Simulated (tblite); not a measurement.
## Frequency calculation of GeH$_{3}$Br$_{2}$ (charge −1)

GeH$_{3}$Br$_{2}$, charge −1, computed with GFN2-xTB harmonic vibrations, gas phase (tblite 0.8.0).

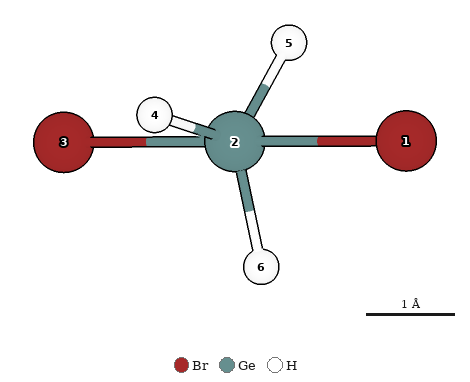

*The structure as given in the input (ball-and-stick view, seen at a tilt; atoms are numbered from 1 in the order of the input). Sticks mark near contacts.*

**Input**
```
{"job": {"kind": "ir", "xc": "GFN2-xTB", "basis": "xTB"}, "charge": -1, "multiplicity": 1}
Br    -2.466832     0.401939    -0.018504
Ge     0.009947     0.157714    -0.192325
Br     2.485356    -0.083558    -0.367747
H      0.119053     0.208587     1.309402
H     -0.168503    -1.166085    -0.888601
H      0.076210     1.430409    -0.995788
```

The first line tells a small driver script what to run in tblite; the rest is the geometry in Å.

Machine: 1 CPU thread, shared host.

Run as:
```bash
OMP_NUM_THREADS=1 python <driver script> task.json out
```

**The program's output**
```
mode    cm-1     km/mol
  1      97.5     14.58
  2      97.8     14.64
  3     155.1      0.01
  4     186.9     88.49
  5     672.8    188.63
  6     674.1    187.84
  7     857.4   1615.90
  8     878.2      0.09
  9     879.2      1.24
 10    1786.9      0.01
 11    1923.0    379.98
 12    1923.9    379.34
ZPE 60.608  H(298)-E 78.729  G(298)-E -18.920 kJ/mol  S 327.52 J/(mol K)
```

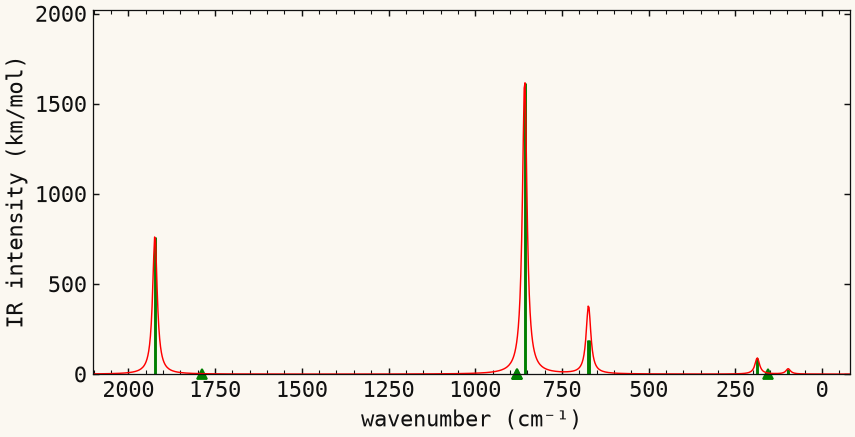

*Harmonic infrared spectrum, unscaled: sticks (degenerate modes added up, dark ones marked on the axis) with a Lorentzian envelope of 16 cm⁻¹ full width, scaled to the tallest stick.*

12 modes from 98 to 1924 cm⁻¹, none imaginary. The strongest line is at 857 cm⁻¹ (1616 km/mol). All modes, in cm⁻¹ (km/mol): 98 (14.6), 98 (14.6), 155 (0.0), 187 (88), 673 (189), 674 (188), 857 (1616), 878 (0.1), 879 (1.2), 1787 (0.0), 1923 (380), 1924 (379).

**Summary**

| quantity | value |
| --- | --- |
| outcome | converged |
| total energy | −325.8339 eV |
| zero-point energy | 14.4860 kcal/mol |
| peak memory | 0.3 GiB |

Timing: the GFN2-xTB harmonic vibrations run behind this (6 atoms in its input) took 0.26 s on one thread of Intel Xeon Platinum 8259CL. The machine was shared with other jobs.
